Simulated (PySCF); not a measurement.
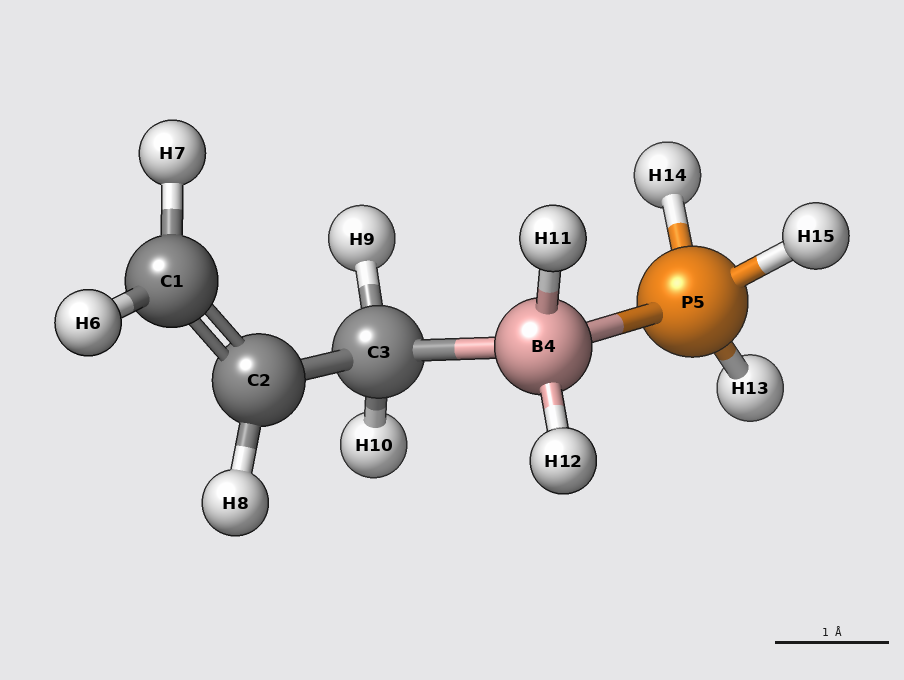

Orthographic view with a scale bar. Geometry: a frame of a GFN2-xTB molecular-dynamics simulation, not a minimum.

Give an XYZ file in the frame of the picture: x to the right, y up, z towards the viewer, origin at the mean of the atomic positions.

```xyz
15
C3H10BP
C   -2.40   0.36   1.13
C   -1.62  -0.52   0.56
C   -0.56  -0.27  -0.43
B    0.90  -0.22   0.41
P    2.23   0.18  -0.94
H   -3.14  -0.01   1.87
H   -2.39   1.49   0.93
H   -1.83  -1.61   0.66
H   -0.71   0.74  -0.98
H   -0.60  -1.09  -1.15
H    0.99   0.74   1.12
H    1.08  -1.24   0.95
H    2.74  -0.59  -1.95
H    2.00   1.30  -1.76
H    3.32   0.76  -0.41
```

Time and hardware: the PBE0/pcSseg-1 NMR shielding run behind this (15 atoms in its input) took 43 s on one thread (processor not recorded).
